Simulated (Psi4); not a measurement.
# PBE/6-311+G(d,p) run of C2HNS (SMILES N#CC=S)

What is the energy change on altering one bond length of C2HNS at PBE/6-311+G**? 

The calculation is run with Psi4 1.11.

## (1) The system as given

C2HNS: 5 atoms, total charge 0, spin state singlet. SMILES: `N#CC=S`. Geometry: relaxed at GFN2-xTB.

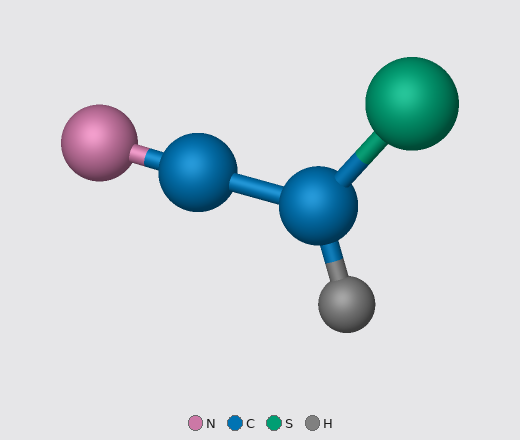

The structure, seen from a chosen angle (nitrogen pink, carbon blue, sulfur teal, hydrogen grey).

## (2) Energy and gradient at PBE/6-311+G(d,p)

job.json reads:

```json
{
  "schema_name": "qcschema_input",
  "schema_version": 1,
  "molecule": {
    "schema_name": "qcschema_molecule",
    "schema_version": 2,
    "symbols": ["N", "C", "C", "S", "H"],
    "geometry": [-1.99056191, -0.17831456, 3.27661502, -0.83992657, -0.18445617, 1.43704223, 0.55930224, -0.13555005, -0.81127832, 0.732798, 2.36639064, -2.58087456, 1.53840714, -1.86808876, -1.32150438],
    "molecular_charge": 0,
    "molecular_multiplicity": 1,
    "fix_symmetry": "c1",
    "fix_com": true,
    "fix_orientation": true
  },
  "driver": "gradient",
  "model": {
    "method": "pbe",
    "basis": "6-311+G**"
  },
  "keywords": {
    "reference": "rks",
    "puream": true,
    "e_convergence": 1e-09,
    "d_convergence": 1e-08,
    "scf_type": "pk",
    "dft_radial_points": 99,
    "dft_spherical_points": 590,
    "scf_properties": ["LOWDIN_CHARGES", "MULLIKEN_CHARGES", "DIPOLE"]
  }
}
```

Started as:

```console
$ psi4 --qcschema job.json -n 1 --memory 1600MB
```

stdout:

```text
Psi4 1.11 release

gradient() will perform analytic gradient computation.

   => Loading Basis Set <=

    Name: 6-311+G**
    Role: ORBITAL
    Keyword: BASIS

         ---------------------------------------------------------
                                   SCF
                              RKS Reference
                        1 Threads,   1525 MiB Core
         ---------------------------------------------------------

  ==> Geometry <==

    Molecular point group: c1
    Full point group: C1

    Geometry (in Bohr), charge = 0, multiplicity = 1:

[... 86 lines left out ...]
    Weights Tolerance      =       1.00E-15
[... 51 lines left out ...]
   @RKS iter   2:  -524.75540696063922    4.14039e+00   2.17883e-02 ADIIS/DIIS
[... 3 lines left out ...]
   @RKS iter   6:  -529.41840480065832   -1.10787e-02   4.37771e-04 ADIIS/DIIS
[... 3 lines left out ...]
   @RKS iter  10:  -529.41952772685795   -2.46360e-07   8.55949e-07 DIIS
[... 3 lines left out ...]
  Energy and wave function converged.
[... 37 lines left out ...]
    One-Electron Energy =                -959.2172506299641555
[... 3 lines left out ...]
    VV10 Nonlocal Energy =                  0.0000000000000000
[... 17 lines left out ...]
 Dipole Z            :         15.2379108          -15.9246087           -0.6866979
[... 95 lines left out ...]
   => Molecular Quadrature <=

    Radial Scheme          =       TREUTLER
    Pruning Scheme         =           NONE
    Nuclear Scheme         =       TREUTLER

    Blocking Scheme        =         OCTREE
    BS radius alpha        =              1
    Pruning alpha          =              1
    Radial Points          =             99
    Spherical Points       =            590
    Total Points           =         282731
    Total Blocks           =           2119
    Max Points             =            256
    Max Functions          =             97
    Weights Tolerance      =       1.00E-15

  -Total Gradient:
     Atom            X                  Y                   Z
    ------   -----------------  -----------------  -----------------
       1        0.027738824703     0.000971153588    -0.044734873697
       2       -0.019042020605     0.000698016463     0.029789602434
       3       -0.004035896448    -0.000712232065     0.006840873745
       4       -0.001268209747    -0.008500313437     0.007162846931
       5       -0.003398666986     0.007547947452     0.000948642274

	total time  =          8 seconds =       0.13 minutes

    Psi4 run time: 0:00:36.15
```

The result, in JSON:

```text
{
 "driver": "gradient",
 "model": {
  "method": "pbe",
  "basis": "6-311+G**"
 },
 "success": true,
 "return_result": [0.027738824703229137, 0.000971153588258159, -0.04473487369687912, -0.01904202060485402, 0.0006980164625551184, 0.029789602433705598, -0.004035896447510387, -0.0007122320650417291, 0.006840873744796222, -0.0012682097474762469, -0.008500313437267648, 0.00716284693077493, -0.003398666985880247, 0.007547947451616965, 0.0009486422743522904],
 "properties": {
  "calcinfo_nbasis": 102,
  "calcinfo_nmo": 102,
  "calcinfo_nalpha": 18,
  "calcinfo_nbeta": 18,
  "calcinfo_natom": 5,
  "nuclear_repulsion_energy": 117.36466979564595,
  "return_energy": -529.4195277304386,
  "return_gradient": [0.027738824703229137, 0.000971153588258159, -0.04473487369687912, -0.01904202060485402, 0.0006980164625551184, 0.029789602433705598, -0.004035896447510387, -0.0007122320650417291, 0.006840873744796222, -0.0012682097474762469, -0.008500313437267648, 0.00716284693077493, -0.003398666985880247, 0.007547947451616965, 0.0009486422743522904],
  "scf_one_electron_energy": -959.2172506299642,
  "scf_two_electron_energy": 355.83990721049736,
  "scf_xc_energy": -43.40685410661778,
  "scf_dipole_moment": [0.5704903619672597, -0.37188022064052006, -0.6866979482193027],
  "scf_total_energy": -529.4195277304386,
  "scf_total_gradient": [0.027738824703229137, 0.000971153588258159, -0.04473487369687912, -0.01904202060485402, 0.0006980164625551184, 0.029789602433705598, -0.004035896447510387, -0.0007122320650417291, 0.006840873744796222, -0.0012682097474762469, -0.008500313437267648, 0.00716284693077493, -0.003398666985880247, 0.007547947451616965, 0.0009486422743522904],
  "scf_iterations": 13
 }
}
```

Run time: 38 s. Hardware: 1 thread of AMD EPYC 7R43 (Zen 3), shared host; peak memory 0.64 GiB.

## (3) The distorted shape: the energy at PBE/6-311+G(d,p)

calc.dat reads:

```
memory 1.6 GB

molecule mol {
  0 1
  N     -1.131064     0.043139     1.774403
  C     -0.522174     0.039889     0.800943
  C      0.218266     0.065769    -0.388817
  S      0.310076     1.389739    -1.325247
  H      0.814090    -0.988550    -0.699310
  symmetry c1
  no_reorient
  no_com
}

set {
  basis 6-311+G**
  puream true
  e_convergence 1e-09
  d_convergence 1e-08
  scf_type pk
  dft_radial_points 99
  dft_spherical_points 590
}

e, wfn = energy('pbe', return_wfn=True)
```

Started as:

```console
$ psi4 calc.dat calc.out -n 1
```

calc.out:

```text
Psi4 1.11 release

   => Loading Basis Set <=

    Name: 6-311+G**
    Role: ORBITAL
    Keyword: BASIS

         ---------------------------------------------------------
                                   SCF
                              RKS Reference
                        1 Threads,   1525 MiB Core
         ---------------------------------------------------------

  ==> Geometry <==

    Molecular point group: c1
    Full point group: C1

    Geometry (in Angstrom), charge = 0, multiplicity = 1:

[... 134 lines left out ...]
                        Total Energy        Delta E     RMS |[F,P]|
[... 4 lines left out ...]
   @RKS iter   3:  -529.15789394271371   -4.25534e+00   6.75937e-03 ADIIS/DIIS
[... 3 lines left out ...]
   @RKS iter   7:  -529.40985201082447   -1.05308e-03   1.04810e-04 ADIIS/DIIS
[... 3 lines left out ...]
   @RKS iter  11:  -529.40991176275691   -5.42786e-09   1.90743e-07 DIIS
[... 29 lines left out ...]
    Final Occupation by Irrep:
[... 11 lines left out ...]
    Two-Electron Energy =                 355.1370602803076508
[... 3 lines left out ...]
    Total Energy =                       -529.4099117629447164
[... 1 line left out ...]
Computation Completed

Properties will be evaluated at   0.000000,   0.000000,   0.000000 [a0]

Properties computed using the SCF density matrix

 Multipole Moments:

 ------------------------------------------------------------------------------------
     Multipole            Electronic (a.u.)      Nuclear  (a.u.)        Total (a.u.)
 ------------------------------------------------------------------------------------

 L = 1.  Multiply by 2.5417464519 to convert [e a0] to [Debye]
 Dipole X            :          8.0594216           -7.4938790            0.5655426
 Dipole Y            :        -42.2622140           41.9201631           -0.3420509
 Dipole Z            :         12.5497737          -13.2463849           -0.6966111
 Magnitude           :                                                    0.9602626

 ------------------------------------------------------------------------------------

	total time  =         24 seconds =       0.40 minutes

    Psi4 run time: 0:00:24.04
```

It took 26 s on 1 thread of AMD EPYC 7R43 (Zen 3), shared host; peak memory 0.65 GiB.

## (4) Summary of results

At PBE/6-311+G**:

| quantity | value |
| --- | --- |
| first shape: total energy | -529.41953 Eh |
| first shape: dipole moment | 2.46 D |
| first shape: HOMO energy | -6.41 eV |
| first shape: LUMO energy | -4.86 eV |
| first shape: HOMO–LUMO gap | 1.54 eV |
| first shape: largest force on an atom | 2.707 eV/Å |
| distorted shape: total energy | -529.40991 Eh |
| distorted shape: dipole moment | 2.44 D |
| distorted shape: HOMO energy | -6.43 eV |
| distorted shape: LUMO energy | -4.85 eV |
| distorted shape: HOMO–LUMO gap | 1.57 eV |
| energy change with the C3–H5 bond stretched from 1.087 to 1.250 Å | 0.262 eV |

With the C3–H5 bond stretched from 1.087 to 1.250 Å the energy rises by 0.26 eV (25.2 kJ/mol). The first shape isn't relaxed at this level, so the change isn't measured from a minimum. The largest force (first shape) is 2.71 eV/Å: the shape isn't a stationary point for this species at this level. Mulliken charges (first shape) run from -0.26 on N1 to +0.23 on H5; in a basis this large or diffuse they mean little.
